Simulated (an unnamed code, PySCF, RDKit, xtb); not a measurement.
# CH3CaMgS−: from the formula to a structure, part 2 of 3

Task: start from the formula CH3CaMgS− (charge -1), draw up candidate structures, narrow them down in stages, and characterise the one that lies lowest at 298.15 K.

xtb, the unnamed code and PySCF; isolated molecules. Earlier steps stand in the parts before.

### 6 Relaxing the best candidates

4 candidates are relaxed at B3LYP-D3(BJ)/def2-SVPD (chosen among the lowest in one piece, with other spins of them). The first, c263ar:

File input.yaml:

```yaml
crystal:
  periodic: [false, false, false]
  atoms:
    - {symbol: C, position_ang: [-1.337898, -1.554535, 2.706616]}
    - {symbol: Ca, position_ang: [-1.455134, -1.398287, 0.252617]}
    - {symbol: Mg, position_ang: [-1.024510, -1.037608, -2.935135]}
    - {symbol: S, position_ang: [-3.026546, -1.636586, -1.772498]}
    - {symbol: H, position_ang: [-0.649133, -2.340033, 3.086641]}
    - {symbol: H, position_ang: [-0.996557, -0.624410, 3.210883]}
    - {symbol: H, position_ang: [-2.314195, -1.786969, 3.182780]}
basis:
  gaussian: {orbitals: def2-SVPD}
total_charge: -1
hamiltonian: {xc: {name: B3LYP}, dispersion: d3bj}
scf: {lower_state_search: off}
relax: {f_tol: 0.003}
```

The run is started by

```console
$ dft run input.yaml --threads 2 --pin off --max-ram 4350MiB --events-out events.jsonl --progress --plain --runs-dir runs
```

The program printed, cut to the lines that bear on the results:

```text
Warning: RAYON_NUM_THREADS=2 ignored (pool sized by the plan → 2); use --threads N
[...]
Functional definition: B3LYP
  name "B3LYP"
[...]
1256 factors; integrals over basis functions are off by at most 1.7e-4 eV
[...]
mean field -35800.26998680 eV, -1315.6356557203 hartree, gradient 1.7e-6 eV, S^2 0.000000; 0 other end points of the search recorded, 0 dependent functions left out
[...]
Atom 3 at    -3.037236    -1.638098    -1.794702 Å, force     0.000390     0.000089    -0.000232 eV/Å
Atom 4 at    -0.639054    -2.340418     3.077808 Å, force    -0.000143    -0.000036    -0.000267 eV/Å
Atom 5 at    -0.987823    -0.619267     3.206027 Å, force    -0.000146    -0.000129    -0.000352 eV/Å
Atom 6 at    -2.308485    -1.787469     3.200390 Å, force     0.000317     0.000047    -0.000302 eV/Å
Dipole moment:     0.098510    -0.028863     0.693724 e Å
Checks for a lower state left out: stability, starts, cluster_reference, orbital_swaps, neighbouring_geometries, increment
```

Wall time 19 s (2 threads of Arm Neoverse V2, shared host).

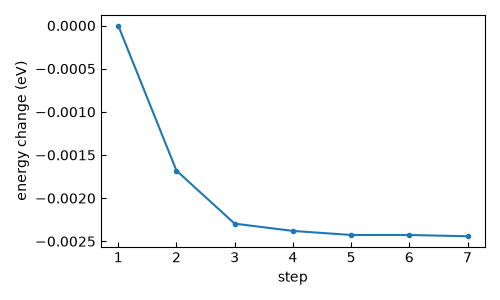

Energy along the run, all evaluated steps.

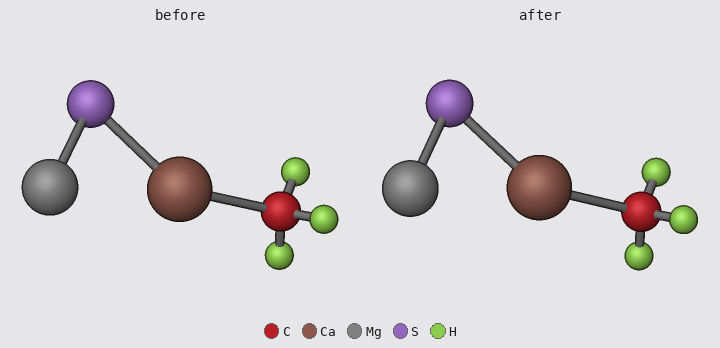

Before and after, at one scale.

After the run. Bond lengths: C1–Ca2 2.476 Å, Ca2–S4 2.573 Å, Mg3–S4 2.410 Å, C1–H5 1.110 Å, C1–H6 1.110 Å, C1–H7 1.110 Å. Angles: C1–Ca2–S4 145.7°, Ca2–S4–Mg3 81.1°, Ca2–C1–H5 113.9°, Ca2–C1–H6 114.0°, Ca2–C1–H7 112.9°, H5–C1–H6 104.9°, H5–C1–H7 105.1°, H6–C1–H7 105.2°.

### 7 After refinement

```tsv
label	spin	r2SCAN-D4/def2-SVPD (kcal/mol)	B3LYP-D3(BJ)/def2-SVPD, relaxed (kcal/mol)	time
c835a	singlet	0.0	0.0	33 s
c263ar	singlet	-8.4	3.7	19 s
c263art	triplet	8.8	21.8	91 s
c424a	singlet	10.5	22.8	22 s
```

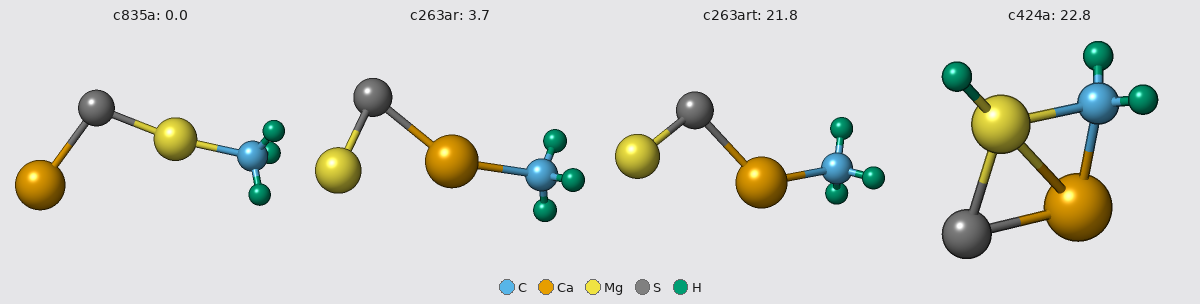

The relaxed structures, with energies at B3LYP-D3(BJ)/def2-SVPD in kcal/mol.

### 8 Vibrations and thermal terms

The lowest few in one piece go on as finalists (c424a drops out). Harmonic vibrations at B3LYP-D3(BJ)/def2-SVPD test each finalist and give the zero-point energy and the thermal terms. The first, c835a:

File input.yaml:

```yaml
crystal:
  periodic: [false, false, false]
  atoms:
    - symbol: C
      position_ang: [-1.298659, -1.180227, -0.114094]
    - symbol: Ca
      position_ang: [-2.420667, 4.474442, 0.312066]
    - symbol: Mg
      position_ang: [-1.051173, 0.911619, -0.347610]
    - symbol: S
      position_ang: [-0.471921, 3.072313, -0.780626]
    - symbol: H
      position_ang: [-1.769454, -1.433173, 0.852537]
    - symbol: H
      position_ang: [-1.940604, -1.612134, -0.902802]
    - symbol: H
      position_ang: [-0.336289, -1.722275, -0.153329]
basis:
  gaussian:
    orbitals: def2-SVPD
total_charge: -1
hamiltonian:
  xc: {name: B3LYP}
  dispersion: d3bj
scf:
  lower_state_search: "off"
phonons: {}
```

The run is started by

```console
$ dft run input.yaml --threads 2 --pin off --max-ram 4350MiB --events-out events.jsonl --progress --plain --runs-dir runs
```

The program printed, cut to the lines that bear on the results:

```text
Warning: RAYON_NUM_THREADS=2 ignored (pool sized by the plan → 2); use --threads N
[... 2 set-up lines as earlier in the session ...]
[...]
1256 factors; integrals over basis functions are off by at most 1.8e-4 eV
[...]
mean field -35800.37336648 eV, -1315.6394548536 hartree, gradient 2.1e-6 eV, S^2 0.000000; 0 other end points of the search recorded, 0 dependent functions left out
[...]
reference -35800.37363501 eV, -1315.6394647216 hartree; 29, 29 occupied and 90, 90 virtual orbitals, 1256 factors
[...]
WARN: phonons: modes at or below zero, which the zero-point energy, F, S and C_V leave out: 1, the lowest at -14.55 cm⁻¹. A minimum has none, and a first-order saddle one
[...]
Atom 4 at    -1.769454    -1.433173     0.852537 Å, force    -0.000930     0.000135     0.000093 eV/Å
Atom 5 at    -1.940604    -1.612134    -0.902802 Å, force    -0.000717    -0.000526     0.000148 eV/Å
Atom 6 at    -0.336289    -1.722275    -0.153329 Å, force     0.001622     0.000007    -0.000276 eV/Å
Dipole moment:     0.480434    -1.166530    -0.234497 e Å
Vibrations: -14.55 44.47 98.65 116.00 276.24 349.17 525.64 527.28 579.98 1119.79 1414.30 1416.43 2981.33 3060.01 3064.94 cm⁻¹, zero-point energy 0.965479 eV
Checks for a lower state left out: stability, starts, cluster_reference, orbital_swaps, neighbouring_geometries, increment
```

Run time: 100 s. Hardware: 2 threads of Arm Neoverse V2, shared host.

### 9 Thermal terms of the finalists

At 298.15 K and 1 atm, ideal gas, rigid rotor and harmonic oscillator:

```tsv
label	SMILES	spin	point group	lowest mode (cm⁻¹)	zero-point (kcal/mol)	G − E (kcal/mol)
c835a	[CH3][Mg][S][Ca] ‡	singlet	C1	14i	22.3	1.4
c263ar	[CH3][Ca][S][Mg] ‡	singlet	C1	4i	21.1	0.5
c263art	[CH3][Ca][S][Mg] ‡	triplet	C1	17i	21.0	-1.0
```

Chiral structures get −RT ln 2 for their mirror image.

‡ marks the bonded skeleton alone, with all bonds drawn single: no Lewis structure was assigned that passes a check against the bond lengths.

c835a, c263ar, c263art keep an imaginary mode, a small one that points to a nearly free motion; the harmonic terms are rough for it.

### 10 Last filter: a higher level

Each finalist gets a single point at CCSD(T)/def2-SVPD + MP2/def2-TZVPPD - MP2/def2-SVPD.

c835a, CCSD(T)/def2-SVPD:

File input.yaml:

```yaml
crystal:
  periodic: [false, false, false]
  atoms:
    - {symbol: C, position_ang: [-1.298659, -1.180227, -0.114094]}
    - {symbol: Ca, position_ang: [-2.420667, 4.474442, 0.312066]}
    - {symbol: Mg, position_ang: [-1.051173, 0.911619, -0.347610]}
    - {symbol: S, position_ang: [-0.471921, 3.072313, -0.780626]}
    - {symbol: H, position_ang: [-1.769454, -1.433173, 0.852537]}
    - {symbol: H, position_ang: [-1.940604, -1.612134, -0.902802]}
    - {symbol: H, position_ang: [-0.336289, -1.722275, -0.153329]}
basis:
  gaussian:
    orbitals: def2-SVPD
total_charge: -1
correlation:
  method: ccsd_t
  frozen_orbitals: {S: 5, Mg: 1, C: 1, H: 0, Ca: 5}
```

The run is started by

```console
$ dft run input.yaml --threads 2 --pin off --max-ram 4350MiB --events-out events.jsonl --progress --plain --runs-dir runs
```

The program printed, cut to the lines that bear on the results:

```text
Warning: RAYON_NUM_THREADS=2 ignored (pool sized by the plan → 2); use --threads N
Functional definition: HF
  name "HF"
[...]
1148 factors; integrals over basis functions are off by at most 1.2e-3 eV
[...]
mean field -35737.10280507 eV, -1313.3143046080 hartree, gradient 4.0e-6 eV, S^2 0.000000; 3 other end points of the search recorded, 0 dependent functions left out; unrestricted orbitals would lower it
[...]
reference -35737.10280507 eV, -1313.3143046080 hartree; 17, 17 occupied and 90, 90 virtual orbitals, 1148 factors
second order -12.98157527 eV of doubles, -0.00000000 eV of singles
cycle   1  -14.18208658 eV  change   -2.5e-1 eV  update   2.7e-2
[...]
cycle   9  -14.20099634 eV  change    6.4e-6 eV  update   3.0e-5
perturbative correction -0.48944595 eV, -0.0179868071 hartree
Total energy: -35751.79324736 eV, -1313.8541684047 hartree
```

It took 26 s on 2 threads of Arm Neoverse V2, shared host.

### 11 c835a at MP2/def2-TZVPPD

input.yaml, as its differences from that of step 10:

```diff
@@ -1 +1,3 @@
+basis:
+  gaussian: {orbitals: def2-TZVPPD.json}
 crystal:
@@ -10,8 +12,3 @@
     - {symbol: H, position_ang: [-0.336289, -1.722275, -0.153329]}
-basis:
-  gaussian:
-    orbitals: def2-SVPD
 total_charge: -1
-correlation:
-  method: ccsd_t
-  frozen_orbitals: {S: 5, Mg: 1, C: 1, H: 0, Ca: 5}
+correlation: {method: mp2, frozen_orbitals: {S: 5, Mg: 1, C: 1, H: 0, Ca: 5}}
```

The basis set def2-TZVPPD is read from a file made from the Basis Set Exchange's data (not shown).

The run is started by

```console
$ dft run input.yaml --threads 2 --pin off --max-ram 4350MiB --events-out events.jsonl --progress --plain --runs-dir runs
```

The program printed, cut to the lines that bear on the results:

```text
Warning: RAYON_NUM_THREADS=2 ignored (pool sized by the plan → 2); use --threads N
[... 2 set-up lines as earlier in the session ...]
[...]
1478 factors; integrals over basis functions are off by at most 7.8e-4 eV
[...]
mean field -35745.93289443 eV, -1313.6388044069 hartree, gradient 7.6e-6 eV, S^2 0.000000; 3 other end points of the search recorded, 0 dependent functions left out; unrestricted orbitals would lower it
[...]
12 core orbitals not correlated: weight in the atoms' cores, before any rotation towards them, 1.000 or more for the frozen orbitals, at most 0.000 for the correlated occupied ones
reference -35745.93289443 eV, -1313.6388044069 hartree; 17, 17 occupied and 181, 181 virtual orbitals, 1478 factors
second order -21.18456113 eV of doubles, -0.00000000 eV of singles
Total energy: -35767.11745556 eV, -1314.4173226689 hartree
```

Run time: 7.5 s. Hardware: 2 threads of Arm Neoverse V2, shared host.

### 12 c263ar at CCSD(T)/def2-SVPD

File input.yaml:

```yaml
crystal:
  periodic: [false, false, false]
  atoms:
    - {symbol: C, position_ang: [-1.336299, -1.554279, 2.718878]}
    - {symbol: Ca, position_ang: [-1.496067, -1.405350, 0.252796]}
    - {symbol: Mg, position_ang: [-0.999009, -1.033546, -2.929292]}
    - {symbol: S, position_ang: [-3.037236, -1.638098, -1.794702]}
    - {symbol: H, position_ang: [-0.639054, -2.340418, 3.077808]}
    - {symbol: H, position_ang: [-0.987823, -0.619267, 3.206027]}
    - {symbol: H, position_ang: [-2.308485, -1.787469, 3.200390]}
basis:
  gaussian:
    orbitals: def2-SVPD
total_charge: -1
correlation:
  method: ccsd_t
  frozen_orbitals: {S: 5, Mg: 1, C: 1, H: 0, Ca: 5}
```

The run is started by

```console
$ dft run input.yaml --threads 2 --pin off --max-ram 4350MiB --events-out events.jsonl --progress --plain --runs-dir runs
```

The program printed, cut to the lines that bear on the results:

```text
Warning: RAYON_NUM_THREADS=2 ignored (pool sized by the plan → 2); use --threads N
[... 2 set-up lines as earlier in the session ...]
[...]
1148 factors; integrals over basis functions are off by at most 1.1e-3 eV
[...]
mean field -35736.69525230 eV, -1313.2993273201 hartree, gradient 3.6e-6 eV, S^2 0.000000; 1 other end points of the search recorded, 0 dependent functions left out; unrestricted orbitals would lower it
12 core orbitals not correlated: weight in the atoms' cores, before any rotation towards them, 1.000 or more for the frozen orbitals, at most 0.000 for the correlated occupied ones
reference -35736.69525230 eV, -1313.2993273201 hartree; 17, 17 occupied and 90, 90 virtual orbitals, 1148 factors
second order -13.06185324 eV of doubles, -0.00000000 eV of singles
cycle   1  -13.86745626 eV  change   -8.1e-1 eV  update   1.1e-1
[...]
cycle  11  -14.31879496 eV  change    1.5e-5 eV  update   3.3e-5
perturbative correction -0.51343522 eV, -0.0188683962 hartree
Total energy: -35751.52748249 eV, -1313.8444017256 hartree
```

Wall time 20 s (2 threads of Arm Neoverse V2, shared host).

For c835a, c263ar the log finds that unrestricted Hartree-Fock orbitals lie lower, a sign to watch the closed-shell reference there.

### 13 Free energies and the winner

Energies in kcal/mol from c835a; G adds the thermal terms to the CCSD(T)/def2-SVPD + MP2/def2-TZVPPD - MP2/def2-SVPD energy. The columns left of the relaxed level are at the tight-binding geometries, except for labels with r, relaxed at the screening level.

```tsv
label	SMILES	spin	r2SCAN-D4/def2-SVPD	B3LYP-D3(BJ)/def2-SVPD	HF/def2-SVPD	MP2/def2-SVPD	CCSD(T)/def2-SVPD + MP2/def2-TZVPPD - MP2/def2-SVPD	G	share at equilibrium	T1
c835a	[CH3][Mg][S][Ca] ‡	singlet	0.0	0.0	0.0	0.0	0.0	0.0	100.0 %	0.016
c263ar	[CH3][Ca][S][Mg] ‡	singlet	-8.4	3.7	9.4	7.5	5.4	4.6	< 0.1 %	0.016
c263art	[CH3][Ca][S][Mg] ‡	triplet	8.8	21.8	9.4	21.6	25.2	22.8	< 0.1 %	0.017
```

‡ marks the bonded skeleton alone, with all bonds drawn single: no Lewis structure was assigned that passes a check against the bond lengths.

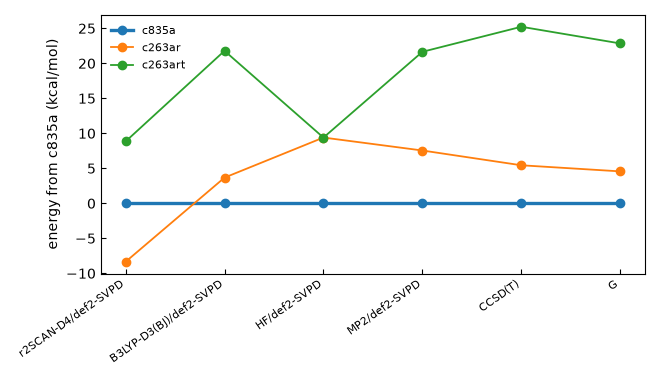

The finalists at each level, measured from c835a.

Lowest found: c835a, `[CH3][Mg][S][Ca]` ‡, a singlet of point group C1. Bond lengths: C1–Mg3 2.119 Å, Ca2–S4 2.638 Å, Mg3–S4 2.279 Å, C1–H5 1.105 Å, C1–H6 1.105 Å, C1–H7 1.105 Å. Angles: C1–Mg3–S4 170.6°, Ca2–S4–Mg3 103.7°, Mg3–C1–H5 111.9°, Mg3–C1–H6 112.0°, Mg3–C1–H7 112.2°, H5–C1–H6 106.7°, H5–C1–H7 106.9°, H6–C1–H7 106.8°.

```xyz
7

C    -1.2987   -1.1802   -0.1141
Ca   -2.4207    4.4744    0.3121
Mg   -1.0512    0.9116   -0.3476
S    -0.4719    3.0723   -0.7806
H    -1.7695   -1.4332    0.8525
H    -1.9406   -1.6121   -0.9028
H    -0.3363   -1.7223   -0.1533
```

‡ marks the bonded skeleton alone, with all bonds drawn single: no Lewis structure was assigned that passes a check against the bond lengths.

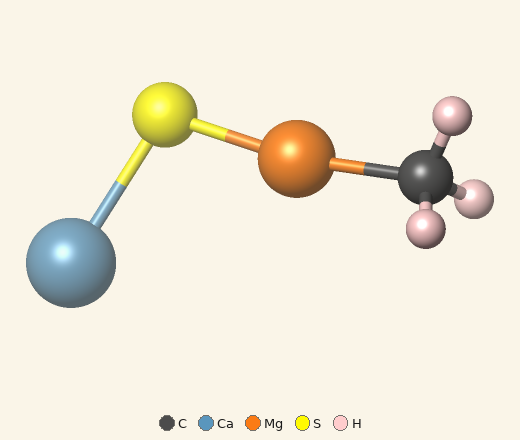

The lowest structure found, seen from a chosen angle (carbon dark grey, calcium blue, magnesium orange, sulfur yellow, hydrogen pink).

### 14 Density, orbitals and dipole (PBE0/def2-TZVPD)

File input.yaml:

```yaml
crystal:
  periodic: [false, false, false]
  atoms:
    - {symbol: C, position_ang: [-1.298659, -1.180227, -0.114094]}
    - {symbol: Ca, position_ang: [-2.420667, 4.474442, 0.312066]}
    - {symbol: Mg, position_ang: [-1.051173, 0.911619, -0.347610]}
    - {symbol: S, position_ang: [-0.471921, 3.072313, -0.780626]}
    - {symbol: H, position_ang: [-1.769454, -1.433173, 0.852537]}
    - {symbol: H, position_ang: [-1.940604, -1.612134, -0.902802]}
    - {symbol: H, position_ang: [-0.336289, -1.722275, -0.153329]}
basis:
  gaussian:
    orbitals: def2-TZVPD
output: {forces: true, orbitals: {seedname: orbitals}}
total_charge: -1
hamiltonian:
  xc: {name: PBE0}
```

The run is started by

```console
$ dft run input.yaml --threads 2 --pin off --max-ram 4350MiB --events-out events.jsonl --progress --plain --runs-dir runs
```

The program printed, cut to the lines that bear on the results:

```text
Warning: RAYON_NUM_THREADS=2 ignored (pool sized by the plan → 2); use --threads N
Functional definition: PBE0
  name "PBE0"
[...]
1349 factors; their error is unknown
[...]
mean field -35794.75542188 eV, -1315.4329991975 hartree, gradient 3.7e-5 eV, S^2 0.000000; 0 other end points of the search recorded, 0 dependent functions left out
[...]
reference -35794.75546482 eV, -1315.4330007754 hartree; 29, 29 occupied and 152, 152 virtual orbitals, 1349 factors
[...]
Atom 2 at    -1.051173     0.911619    -0.347610 Å, force    -0.033106     0.272449     0.006990 eV/Å
Atom 3 at    -0.471921     3.072313    -0.780626 Å, force    -0.136582    -0.182011     0.088921 eV/Å
Atom 4 at    -1.769454    -1.433173     0.852537 Å, force     0.108496     0.077293    -0.223167 eV/Å
Atom 5 at    -1.940604    -1.612134    -0.902802 Å, force     0.146559     0.113478     0.177964 eV/Å
Atom 6 at    -0.336289    -1.722275    -0.153329 Å, force    -0.216957     0.133307     0.007292 eV/Å
Dipole moment:     0.530361    -1.162665    -0.263936 e Å
```

It took 6.9 s on 2 threads of Arm Neoverse V2, shared host.

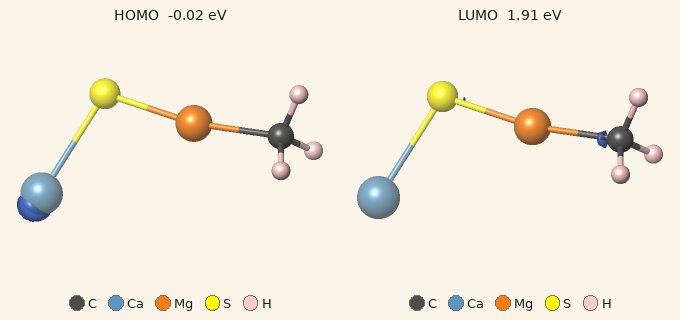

Frontier orbitals of this run, surfaces at ±0.2 Å^-3/2.

(Part 2 of 3 ends here.)
